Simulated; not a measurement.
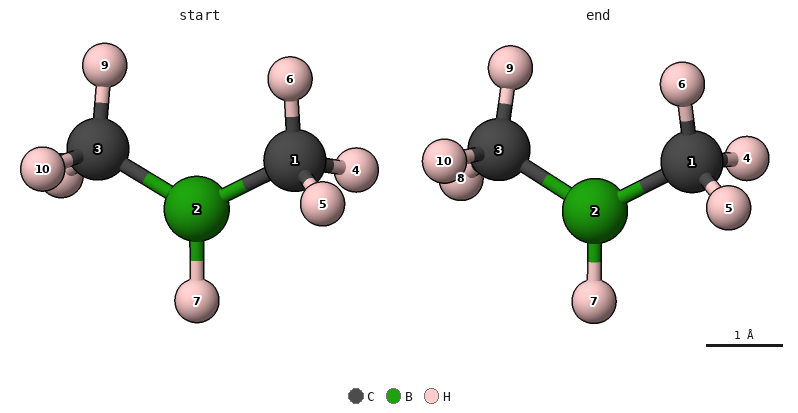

The structure of C2H7B before (left) and after (right) a relaxation, at one scale.

A ball-and-stick model, seen at a tilt.

The start comes from PBE-D4/def2-SVP.

Theory: RKS PBE0-D4/def2-TZVP. Set-up: force threshold 0.005 eV/Å; at most 150 steps.

Q: Describe what moved and what it gained.

A: Over 11 accepted moves (12 points after the start) the energy falls by 0.037 eV. Largest force component: 0.53 eV/Å at the start, 0.0031 eV/Å at the end. The line search rejected the trial step at point 3 of the run, counted from 0. The largest move after the best rigid fit is that of H4, 0.19 Å. By element the largest moves are H 0.19 Å, B 0.04 Å, C 0.04 Å. Some distances before and after: B2–H7 1.226 → 1.204 Å, C1–H5 1.112 → 1.093 Å, C1–H4 1.117 → 1.102 Å, B2–C3 1.566 → 1.557 Å. Among the angles between lasting bonds that change: B2–C1–H5 111.6° → 113.7°.

The PBE0-D4/def2-TZVP relaxation behind this (10 atoms in its input) took 31 s (wall time) on 2 threads (processor not recorded). The program was a development build.
